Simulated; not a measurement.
# Molecular dynamics, with input and output: ZnH3ClO (part 1 of 5)

ZnH3ClO, computed with RKS PBE-D4/def2-SVP.

It belongs to a series of runs on one base structure; here: dynamics from the highest image of the converged band. Figures and captions count atoms from 1; the log counts them from 0 in places.

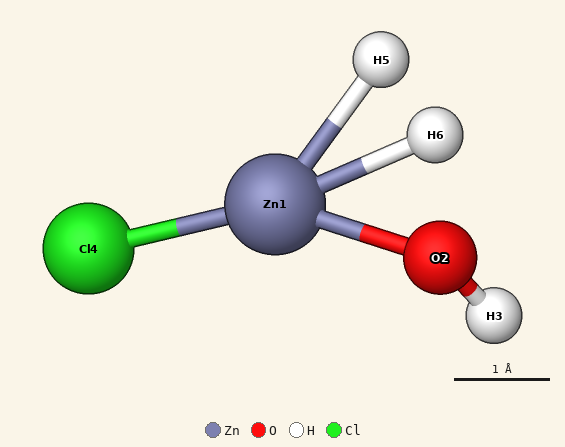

*The input geometry (ball-and-stick view, seen at a tilt; atoms are numbered from 1 in the order of the input). Sticks mark near contacts.*

Input:
```yaml
crystal:
  periodic: [false, false, false]
  atoms:
    - { symbol: Zn, position_ang: [0.270961, 0.165056, -0.06178] }
    - { symbol: O, position_ang: [-0.20494, 0.280306, 1.819061] }
    - { symbol: H, position_ang: [-0.62159, -0.474396, 2.282102] }
    - { symbol: Cl, position_ang: [-0.278824, -0.122982, -2.089596] }
    - { symbol: H, position_ang: [1.852824, 0.407054, 0.950312] }
    - { symbol: H, position_ang: [1.107669, 0.295763, 1.604799] }
basis:
  gaussian: { orbitals: def2-SVP }
hamiltonian:
  xc: pbe
  dispersion: d4
md:
  timestep: 0.5
  n_steps: 200
  ensemble: nve
  temperature: 100.0
  initial_velocities: maxwell_boltzmann
  seed: 7935
```

Run on 1 thread of Intel Xeon (Granite Rapids), 32 GiB of memory available, shared host.

Run as:
```bash
dft run input.yaml --threads 1 --pin off --max-ram 2048MiB --backend cpu --events-out ev --progress --plain --runs-dir out
```

What the program printed:
```
Engine: dft, x86_64-unknown-linux-gnu
Functional definition: PBE
  parameter kappa = 0.804
  parameter beta = 0.06672455060314922
  exchange = pbe_x(kappa = kappa, mu = beta*pi^2/3)
  correlation = pbe_c(beta = beta)
870 factors; their error is unknown
mean field evaluation 1: about -63002.7862 eV, gradient 7.1e1 eV
mean field evaluation 2: about -62910.4363 eV, gradient 2.0e2 eV
mean field evaluation 4: about -63010.3617 eV, gradient 2.2e1 eV
mean field evaluation 8: about -63011.2170 eV, gradient 1.1e-1 eV
mean field evaluation 16: about -63011.1714 eV, gradient 1.7e-4 eV
mean field -63011.17143896 eV, -2315.6178398759 hartree, gradient 2.2e-5 eV, S^2 0.000000; 0 other end points of the search recorded, 0 dependent functions left out
the calculation of the forces begins
reference -63011.17148210 eV, -2315.6178414612 hartree; 29, 29 occupied and 49, 49 virtual orbitals, 870 factors
md step     0: t =     0.00 fs  T =   100.0 K  F+E_penalty+E_count = -63011.26477962 eV  E_kin = 0.051704 eV  conserved = -63011.21307562 eV  (26 SCF iters)
these checks for a lower state are left out or cut short: starts, cluster_reference, orbital_swaps, neighbouring_geometries, increment
870 factors; their error is unknown
mean field -63011.17049864 eV, -2315.6178053197 hartree, gradient 6.0e-6 eV, S^2 0.000000; 0 other end points of the search recorded, 0 dependent functions left out
the calculation of the forces begins
reference -63011.17054176 eV, -2315.6178069042 hartree; 29, 29 occupied and 49, 49 virtual orbitals, 870 factors
md step     1: t =     0.50 fs  T =    97.8 K  F+E_penalty+E_count = -63011.26364585 eV  E_kin = 0.050586 eV  conserved = -63011.21305947 eV  (30 SCF iters)
[... from here on the SCF iterations and repeated set-up lines of each step are left out, up to the last step ...]
md step     2: t =     1.00 fs  T =    92.3 K  F+E_penalty+E_count = -63011.26071895 eV  E_kin = 0.047700 eV  conserved = -63011.21301869 eV  (30 SCF iters)
md step     3: t =     1.50 fs  T =    84.4 K  F+E_penalty+E_count = -63011.25662956 eV  E_kin = 0.043660 eV  conserved = -63011.21296935 eV  (30 SCF iters)
md step     4: t =     2.00 fs  T =    75.8 K  F+E_penalty+E_count = -63011.25213982 eV  E_kin = 0.039208 eV  conserved = -63011.21293158 eV  (30 SCF iters)
md step     5: t =     2.50 fs  T =    67.5 K  F+E_penalty+E_count = -63011.24783543 eV  E_kin = 0.034917 eV  conserved = -63011.21291867 eV  (30 SCF iters)
md step     6: t =     3.00 fs  T =    59.9 K  F+E_penalty+E_count = -63011.24392269 eV  E_kin = 0.030993 eV  conserved = -63011.21292967 eV  (30 SCF iters)
md step     7: t =     3.50 fs  T =    52.8 K  F+E_penalty+E_count = -63011.24024257 eV  E_kin = 0.027292 eV  conserved = -63011.21295040 eV  (30 SCF iters)
md step     8: t =     4.00 fs  T =    45.5 K  F+E_penalty+E_count = -63011.23648347 eV  E_kin = 0.023521 eV  conserved = -63011.21296287 eV  (30 SCF iters)
md step     9: t =     4.50 fs  T =    37.7 K  F+E_penalty+E_count = -63011.23245717 eV  E_kin = 0.019502 eV  conserved = -63011.21295522 eV  (30 SCF iters)
md step    10: t =     5.00 fs  T =    29.7 K  F+E_penalty+E_count = -63011.22828342 eV  E_kin = 0.015356 eV  conserved = -63011.21292701 eV  (30 SCF iters)
md step    11: t =     5.50 fs  T =    22.3 K  F+E_penalty+E_count = -63011.22440074 eV  E_kin = 0.011513 eV  conserved = -63011.21288780 eV  (31 SCF iters)
md step    12: t =     6.00 fs  T =    16.6 K  F+E_penalty+E_count = -63011.22142058 eV  E_kin = 0.008569 eV  conserved = -63011.21285178 eV  (23 SCF iters)
md step    13: t =     6.50 fs  T =    13.7 K  F+E_penalty+E_count = -63011.21990638 eV  E_kin = 0.007075 eV  conserved = -63011.21283174 eV  (22 SCF iters)
md step    14: t =     7.00 fs  T =    14.2 K  F+E_penalty+E_count = -63011.22017199 eV  E_kin = 0.007337 eV  conserved = -63011.21283472 eV  (22 SCF iters)
md step    15: t =     7.50 fs  T =    18.0 K  F+E_penalty+E_count = -63011.22216999 eV  E_kin = 0.009310 eV  conserved = -63011.21285991 eV  (22 SCF iters)
md step    16: t =     8.00 fs  T =    24.4 K  F+E_penalty+E_count = -63011.22550470 eV  E_kin = 0.012606 eV  conserved = -63011.21289893 eV  (31 SCF iters)
md step    17: t =     8.50 fs  T =    32.2 K  F+E_penalty+E_count = -63011.22956562 eV  E_kin = 0.016628 eV  conserved = -63011.21293792 eV  (31 SCF iters)
md step    18: t =     9.00 fs  T =    40.2 K  F+E_penalty+E_count = -63011.23374157 eV  E_kin = 0.020778 eV  conserved = -63011.21296377 eV  (27 SCF iters)
md step    19: t =     9.50 fs  T =    47.7 K  F+E_penalty+E_count = -63011.23763349 eV  E_kin = 0.024666 eV  conserved = -63011.21296798 eV  (31 SCF iters)
md step    20: t =    10.00 fs  T =    54.6 K  F+E_penalty+E_count = -63011.24117882 eV  E_kin = 0.028226 eV  conserved = -63011.21295299 eV  (31 SCF iters)
md step    21: t =    10.50 fs  T =    61.3 K  F+E_penalty+E_count = -63011.24460940 eV  E_kin = 0.031677 eV  conserved = -63011.21293201 eV  (31 SCF iters)
md step    22: t =    11.00 fs  T =    68.3 K  F+E_penalty+E_count = -63011.24824601 eV  E_kin = 0.035323 eV  conserved = -63011.21292270 eV  (30 SCF iters)
md step    23: t =    11.50 fs  T =    76.0 K  F+E_penalty+E_count = -63011.25222766 eV  E_kin = 0.039291 eV  conserved = -63011.21293694 eV  (30 SCF iters)
md step    24: t =    12.00 fs  T =    83.9 K  F+E_penalty+E_count = -63011.25633157 eV  E_kin = 0.043359 eV  conserved = -63011.21297303 eV  (30 SCF iters)
md step    25: t =    12.50 fs  T =    90.9 K  F+E_penalty+E_count = -63011.25999944 eV  E_kin = 0.046983 eV  conserved = -63011.21301627 eV  (30 SCF iters)
md step    26: t =    13.00 fs  T =    95.8 K  F+E_penalty+E_count = -63011.26256185 eV  E_kin = 0.049515 eV  conserved = -63011.21304726 eV  (30 SCF iters)
md step    27: t =    13.50 fs  T =    97.6 K  F+E_penalty+E_count = -63011.26353552 eV  E_kin = 0.050483 eV  conserved = -63011.21305235 eV  (30 SCF iters)
md step    28: t =    14.00 fs  T =    96.3 K  F+E_penalty+E_count = -63011.26283644 eV  E_kin = 0.049807 eV  conserved = -63011.21302936 eV  (30 SCF iters)
md step    29: t =    14.50 fs  T =    92.5 K  F+E_penalty+E_count = -63011.26081849 eV  E_kin = 0.047832 eV  conserved = -63011.21298677 eV  (30 SCF iters)
md step    30: t =    15.00 fs  T =    87.4 K  F+E_penalty+E_count = -63011.25814520 eV  E_kin = 0.045207 eV  conserved = -63011.21293857 eV  (30 SCF iters)
md step    31: t =    15.50 fs  T =    82.5 K  F+E_penalty+E_count = -63011.25557207 eV  E_kin = 0.042674 eV  conserved = -63011.21289821 eV  (30 SCF iters)
md step    32: t =    16.00 fs  T =    79.0 K  F+E_penalty+E_count = -63011.25373485 eV  E_kin = 0.040861 eV  conserved = -63011.21287392 eV  (30 SCF iters)
md step    33: t =    16.50 fs  T =    77.7 K  F+E_penalty+E_count = -63011.25301906 eV  E_kin = 0.040153 eV  conserved = -63011.21286632 eV  (30 SCF iters)
md step    34: t =    17.00 fs  T =    78.7 K  F+E_penalty+E_count = -63011.25354998 eV  E_kin = 0.040682 eV  conserved = -63011.21286806 eV  (30 SCF iters)
md step    35: t =    17.50 fs  T =    82.1 K  F+E_penalty+E_count = -63011.25530604 eV  E_kin = 0.042439 eV  conserved = -63011.21286743 eV  (30 SCF iters)
md step    36: t =    18.00 fs  T =    87.9 K  F+E_penalty+E_count = -63011.25831197 eV  E_kin = 0.045461 eV  conserved = -63011.21285117 eV  (27 SCF iters)
md step    37: t =    18.50 fs  T =    96.8 K  F+E_penalty+E_count = -63011.26284215 eV  E_kin = 0.050030 eV  conserved = -63011.21281201 eV  (30 SCF iters)
md step    38: t =    19.00 fs  T =   109.8 K  F+E_penalty+E_count = -63011.26953196 eV  E_kin = 0.056778 eV  conserved = -63011.21275356 eV  (30 SCF iters)
md step    39: t =    19.50 fs  T =   128.9 K  F+E_penalty+E_count = -63011.27931815 eV  E_kin = 0.066626 eV  conserved = -63011.21269201 eV  (30 SCF iters)
md step    40: t =    20.00 fs  T =   155.8 K  F+E_penalty+E_count = -63011.29319332 eV  E_kin = 0.080542 eV  conserved = -63011.21265090 eV  (29 SCF iters)
md step    41: t =    20.50 fs  T =   191.9 K  F+E_penalty+E_count = -63011.31185708 eV  E_kin = 0.099206 eV  conserved = -63011.21265060 eV  (29 SCF iters)
md step    42: t =    21.00 fs  T =   237.3 K  F+E_penalty+E_count = -63011.33541217 eV  E_kin = 0.122709 eV  conserved = -63011.21270298 eV  (28 SCF iters)
md step    43: t =    21.50 fs  T =   290.9 K  F+E_penalty+E_count = -63011.36320849 eV  E_kin = 0.150398 eV  conserved = -63011.21281082 eV  (28 SCF iters)
md step    44: t =    22.00 fs  T =   349.8 K  F+E_penalty+E_count = -63011.39383241 eV  E_kin = 0.180857 eV  conserved = -63011.21297543 eV  (28 SCF iters)
md step    45: t =    22.50 fs  T =   409.9 K  F+E_penalty+E_count = -63011.42513718 eV  E_kin = 0.211936 eV  conserved = -63011.21320110 eV  (29 SCF iters)
md step    46: t =    23.00 fs  T =   465.7 K  F+E_penalty+E_count = -63011.45425134 eV  E_kin = 0.240766 eV  conserved = -63011.21348504 eV  (29 SCF iters, 3 dispersion substeps)
md step    47: t =    23.50 fs  T =   510.4 K  F+E_penalty+E_count = -63011.47770583 eV  E_kin = 0.263917 eV  conserved = -63011.21378930 eV  (28 SCF iters, 3 dispersion substeps)
md step    48: t =    24.00 fs  T =   537.8 K  F+E_penalty+E_count = -63011.49208110 eV  E_kin = 0.278075 eV  conserved = -63011.21400625 eV  (28 SCF iters, 3 dispersion substeps)
md step    49: t =    24.50 fs  T =   544.7 K  F+E_penalty+E_count = -63011.49558711 eV  E_kin = 0.281615 eV  conserved = -63011.21397186 eV  (27 SCF iters, 3 dispersion substeps)
md step    50: t =    25.00 fs  T =   535.2 K  F+E_penalty+E_count = -63011.49029573 eV  E_kin = 0.276718 eV  conserved = -63011.21357806 eV  (28 SCF iters, 3 dispersion substeps)
md step    51: t =    25.50 fs  T =   522.9 K  F+E_penalty+E_count = -63011.48332431 eV  E_kin = 0.270362 eV  conserved = -63011.21296242 eV  (27 SCF iters, 3 dispersion substeps)
md step    52: t =    26.00 fs  T =   525.9 K  F+E_penalty+E_count = -63011.48444783 eV  E_kin = 0.271901 eV  conserved = -63011.21254691 eV  (27 SCF iters, 3 dispersion substeps)
md step    53: t =    26.50 fs  T =   555.5 K  F+E_penalty+E_count = -63011.49993031 eV  E_kin = 0.287212 eV  conserved = -63011.21271830 eV  (27 SCF iters, 3 dispersion substeps)
md step    54: t =    27.00 fs  T =   606.8 K  F+E_penalty+E_count = -63011.52715509 eV  E_kin = 0.313737 eV  conserved = -63011.21341762 eV  (27 SCF iters, 3 dispersion substeps)
md step    55: t =    27.50 fs  T =   660.3 K  F+E_penalty+E_count = -63011.55559074 eV  E_kin = 0.341418 eV  conserved = -63011.21417255 eV  (27 SCF iters, 3 dispersion substeps)
md step    56: t =    28.00 fs  T =   694.5 K  F+E_penalty+E_count = -63011.57360189 eV  E_kin = 0.359060 eV  conserved = -63011.21454189 eV  (26 SCF iters, 3 dispersion substeps)
md step    57: t =    28.50 fs  T =   697.4 K  F+E_penalty+E_count = -63011.57502421 eV  E_kin = 0.360605 eV  conserved = -63011.21441879 eV  (27 SCF iters, 3 dispersion substeps)
md step    58: t =    29.00 fs  T =   671.4 K  F+E_penalty+E_count = -63011.56108464 eV  E_kin = 0.347121 eV  conserved = -63011.21396323 eV  (27 SCF iters, 3 dispersion substeps)
md step    59: t =    29.50 fs  T =   628.4 K  F+E_penalty+E_count = -63011.53828613 eV  E_kin = 0.324885 eV  conserved = -63011.21340139 eV  (27 SCF iters, 3 dispersion substeps)
md step    60: t =    30.00 fs  T =   584.5 K  F+E_penalty+E_count = -63011.51508863 eV  E_kin = 0.302195 eV  conserved = -63011.21289354 eV  (27 SCF iters, 3 dispersion substeps)
md step    61: t =    30.50 fs  T =   554.8 K  F+E_penalty+E_count = -63011.49935465 eV  E_kin = 0.286834 eV  conserved = -63011.21252073 eV  (27 SCF iters, 3 dispersion substeps)
md step    62: t =    31.00 fs  T =   550.5 K  F+E_penalty+E_count = -63011.49694661 eV  E_kin = 0.284630 eV  conserved = -63011.21231687 eV  (28 SCF iters, 3 dispersion substeps)
md step    63: t =    31.50 fs  T =   577.8 K  F+E_penalty+E_count = -63011.51107412 eV  E_kin = 0.298770 eV  conserved = -63011.21230407 eV  (28 SCF iters, 3 dispersion substeps)
md step    64: t =    32.00 fs  T =   637.1 K  F+E_penalty+E_count = -63011.54189276 eV  E_kin = 0.329384 eV  conserved = -63011.21250839 eV  (26 SCF iters, 3 dispersion substeps)
md step    65: t =    32.50 fs  T =   721.7 K  F+E_penalty+E_count = -63011.58611681 eV  E_kin = 0.373164 eV  conserved = -63011.21295323 eV  (26 SCF iters, 3 dispersion substeps)
md step    66: t =    33.00 fs  T =   818.4 K  F+E_penalty+E_count = -63011.63677020 eV  E_kin = 0.423146 eV  conserved = -63011.21362399 eV  (26 SCF iters, 3 dispersion substeps)
md step    67: t =    33.50 fs  T =   907.5 K  F+E_penalty+E_count = -63011.68361858 eV  E_kin = 0.469212 eV  conserved = -63011.21440630 eV  (26 SCF iters, 3 dispersion substeps)
md step    68: t =    34.00 fs  T =   967.4 K  F+E_penalty+E_count = -63011.71518432 eV  E_kin = 0.500160 eV  conserved = -63011.21502400 eV  (26 SCF iters, 3 dispersion substeps)
md step    69: t =    34.50 fs  T =   982.6 K  F+E_penalty+E_count = -63011.72311066 eV  E_kin = 0.508038 eV  conserved = -63011.21507218 eV  (26 SCF iters, 3 dispersion substeps)
md step    70: t =    35.00 fs  T =   955.0 K  F+E_penalty+E_count = -63011.70805846 eV  E_kin = 0.493770 eV  conserved = -63011.21428815 eV  (26 SCF iters, 3 dispersion substeps)
md step    71: t =    35.50 fs  T =   908.9 K  F+E_penalty+E_count = -63011.68292566 eV  E_kin = 0.469927 eV  conserved = -63011.21299844 eV  (26 SCF iters, 3 dispersion substeps)
md step    72: t =    36.00 fs  T =   880.3 K  F+E_penalty+E_count = -63011.66731154 eV  E_kin = 0.455147 eV  conserved = -63011.21216428 eV  (26 SCF iters, 3 dispersion substeps)
md step    73: t =    36.50 fs  T =   891.5 K  F+E_penalty+E_count = -63011.67346335 eV  E_kin = 0.460933 eV  conserved = -63011.21253029 eV  (26 SCF iters, 3 dispersion substeps)
md step    74: t =    37.00 fs  T =   932.4 K  F+E_penalty+E_count = -63011.69585994 eV  E_kin = 0.482106 eV  conserved = -63011.21375366 eV  (26 SCF iters, 3 dispersion substeps)
md step    75: t =    37.50 fs  T =   969.5 K  F+E_penalty+E_count = -63011.71608098 eV  E_kin = 0.501277 eV  conserved = -63011.21480420 eV  (26 SCF iters, 3 dispersion substeps)
md step    76: t =    38.00 fs  T =   971.9 K  F+E_penalty+E_count = -63011.71756673 eV  E_kin = 0.502527 eV  conserved = -63011.21503938 eV  (26 SCF iters, 3 dispersion substeps)
md step    77: t =    38.50 fs  T =   930.3 K  F+E_penalty+E_count = -63011.69553551 eV  E_kin = 0.480992 eV  conserved = -63011.21454340 eV  (26 SCF iters, 3 dispersion substeps)
md step    78: t =    39.00 fs  T =   856.3 K  F+E_penalty+E_count = -63011.65650299 eV  E_kin = 0.442765 eV  conserved = -63011.21373841 eV  (27 SCF iters, 3 dispersion substeps)
md step    79: t =    39.50 fs  T =   772.4 K  F+E_penalty+E_count = -63011.61232133 eV  E_kin = 0.399341 eV  conserved = -63011.21298004 eV  (26 SCF iters, 3 dispersion substeps)
md step    80: t =    40.00 fs  T =   700.6 K  F+E_penalty+E_count = -63011.57465949 eV  E_kin = 0.362219 eV  conserved = -63011.21244032 eV  (28 SCF iters, 3 dispersion substeps)
md step    81: t =    40.50 fs  T =   657.4 K  F+E_penalty+E_count = -63011.55205616 eV  E_kin = 0.339893 eV  conserved = -63011.21216286 eV  (28 SCF iters, 3 dispersion substeps)
md step    82: t =    41.00 fs  T =   651.4 K  F+E_penalty+E_count = -63011.54896280 eV  E_kin = 0.336812 eV  conserved = -63011.21215050 eV  (28 SCF iters, 3 dispersion substeps)
md step    83: t =    41.50 fs  T =   683.0 K  F+E_penalty+E_count = -63011.56555994 eV  E_kin = 0.353148 eV  conserved = -63011.21241201 eV  (28 SCF iters, 3 dispersion substeps)
md step    84: t =    42.00 fs  T =   744.0 K  F+E_penalty+E_count = -63011.59765223 eV  E_kin = 0.384699 eV  conserved = -63011.21295289 eV  (27 SCF iters, 3 dispersion substeps)
md step    85: t =    42.50 fs  T =   818.2 K  F+E_penalty+E_count = -63011.63677487 eV  E_kin = 0.423060 eV  conserved = -63011.21371500 eV  (26 SCF iters, 3 dispersion substeps)
md step    86: t =    43.00 fs  T =   883.7 K  F+E_penalty+E_count = -63011.67140142 eV  E_kin = 0.456914 eV  conserved = -63011.21448729 eV  (26 SCF iters, 3 dispersion substeps)
md step    87: t =    43.50 fs  T =   919.9 K  F+E_penalty+E_count = -63011.69047527 eV  E_kin = 0.475608 eV  conserved = -63011.21486703 eV  (26 SCF iters, 3 dispersion substeps)
md step    88: t =    44.00 fs  T =   918.8 K  F+E_penalty+E_count = -63011.68951910 eV  E_kin = 0.475078 eV  conserved = -63011.21444136 eV  (26 SCF iters, 3 dispersion substeps)
md step    89: t =    44.50 fs  T =   895.5 K  F+E_penalty+E_count = -63011.67626874 eV  E_kin = 0.463004 eV  conserved = -63011.21326435 eV  (26 SCF iters, 3 dispersion substeps)
md step    90: t =    45.00 fs  T =   883.5 K  F+E_penalty+E_count = -63011.66898549 eV  E_kin = 0.456799 eV  conserved = -63011.21218620 eV  (26 SCF iters, 3 dispersion substeps)
md step    91: t =    45.50 fs  T =   911.8 K  F+E_penalty+E_count = -63011.68368581 eV  E_kin = 0.471455 eV  conserved = -63011.21223065 eV  (26 SCF iters, 3 dispersion substeps)
md step    92: t =    46.00 fs  T =   979.2 K  F+E_penalty+E_count = -63011.71971533 eV  E_kin = 0.506304 eV  conserved = -63011.21341144 eV  (26 SCF iters, 3 dispersion substeps)
md step    93: t =    46.50 fs  T =  1053.8 K  F+E_penalty+E_count = -63011.75958266 eV  E_kin = 0.544874 eV  conserved = -63011.21470891 eV  (26 SCF iters, 3 dispersion substeps)
md step    94: t =    47.00 fs  T =  1098.7 K  F+E_penalty+E_count = -63011.78334503 eV  E_kin = 0.568096 eV  conserved = -63011.21524936 eV  (26 SCF iters, 3 dispersion substeps)
md step    95: t =    47.50 fs  T =  1096.0 K  F+E_penalty+E_count = -63011.78165407 eV  E_kin = 0.566688 eV  conserved = -63011.21496653 eV  (26 SCF iters, 3 dispersion substeps)
md step    96: t =    48.00 fs  T =  1050.9 K  F+E_penalty+E_count = -63011.75761619 eV  E_kin = 0.543353 eV  conserved = -63011.21426295 eV  (27 SCF iters, 3 dispersion substeps)
md step    97: t =    48.50 fs  T =   982.2 K  F+E_penalty+E_count = -63011.72134459 eV  E_kin = 0.507832 eV  conserved = -63011.21351216 eV  (26 SCF iters, 3 dispersion substeps)
md step    98: t =    49.00 fs  T =   911.7 K  F+E_penalty+E_count = -63011.68428287 eV  E_kin = 0.471386 eV  conserved = -63011.21289714 eV  (27 SCF iters, 3 dispersion substeps)
md step    99: t =    49.50 fs  T =   858.0 K  F+E_penalty+E_count = -63011.65608093 eV  E_kin = 0.443600 eV  conserved = -63011.21248056 eV  (24 SCF iters, 3 dispersion substeps)
md step   100: t =    50.00 fs  T =   833.7 K  F+E_penalty+E_count = -63011.64333040 eV  E_kin = 0.431034 eV  conserved = -63011.21229680 eV  (24 SCF iters, 3 dispersion substeps)
md step   101: t =    50.50 fs  T =   844.2 K  F+E_penalty+E_count = -63011.64888133 eV  E_kin = 0.436494 eV  conserved = -63011.21238780 eV  (24 SCF iters, 3 dispersion substeps)
md step   102: t =    51.00 fs  T =   886.6 K  F+E_penalty+E_count = -63011.67119259 eV  E_kin = 0.458405 eV  conserved = -63011.21278734 eV  (24 SCF iters, 3 dispersion substeps)
md step   103: t =    51.50 fs  T =   948.6 K  F+E_penalty+E_count = -63011.70395654 eV  E_kin = 0.490489 eV  conserved = -63011.21346783 eV  (25 SCF iters, 3 dispersion substeps)
md step   104: t =    52.00 fs  T =  1010.6 K  F+E_penalty+E_count = -63011.73680276 eV  E_kin = 0.522539 eV  conserved = -63011.21426395 eV  (24 SCF iters, 3 dispersion substeps)
md step   105: t =    52.50 fs  T =  1050.9 K  F+E_penalty+E_count = -63011.75817942 eV  E_kin = 0.543363 eV  conserved = -63011.21481610 eV  (24 SCF iters, 3 dispersion substeps)
md step   106: t =    53.00 fs  T =  1056.7 K  F+E_penalty+E_count = -63011.76101128 eV  E_kin = 0.546347 eV  conserved = -63011.21466400 eV  (24 SCF iters, 3 dispersion substeps)
md step   107: t =    53.50 fs  T =  1036.0 K  F+E_penalty+E_count = -63011.74930248 eV  E_kin = 0.535664 eV  conserved = -63011.21363805 eV  (24 SCF iters, 3 dispersion substeps)
md step   108: t =    54.00 fs  T =  1020.1 K  F+E_penalty+E_count = -63011.73974706 eV  E_kin = 0.527408 eV  conserved = -63011.21233943 eV  (24 SCF iters, 3 dispersion substeps)
```

Run time: the PBE-D4/def2-SVP dynamics run behind this (6 atoms in its input) took 3.3 min (wall time) on one thread of Intel Xeon 6975P-C (Granite Rapids). The machine was shared, so the time is rough. The program was a development build.
